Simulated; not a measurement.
```sh
dft run in.yaml --threads 2 --pin off --events-out ev --progress --plain --max-ram 4352MiB
```

```yaml
crystal:
  periodic: [false, false, false]
  atoms:
    - {symbol: O, position_ang: [0.569578, -0.685601, -1.089883]}
    - {symbol: Si, position_ang: [0.431075, -0.573571, 0.400387]}
    - {symbol: F, position_ang: [1.108489, -1.464874, 1.493164]}
    - {symbol: F, position_ang: [-0.422797, 0.460473, 1.206066]}
basis:
  gaussian: {orbitals: def2-TZVPP}
hamiltonian: {xc: {name: B3LYP}, dispersion: d4}
```

What structure does this define?

The molecule is SiOF₂. The point group is C2v. All atoms lie on one plane. Coordination: 1 Si trigonal planar.

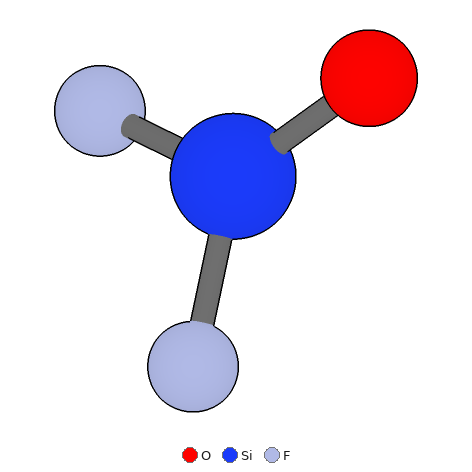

Run time: the B3LYP-D4/def2-TZVPP run behind this (4 atoms in its input) took 1.4 s of wall time on 2 threads of Arm Neoverse V1. The host was shared, so the time is rough. The program was a development build.
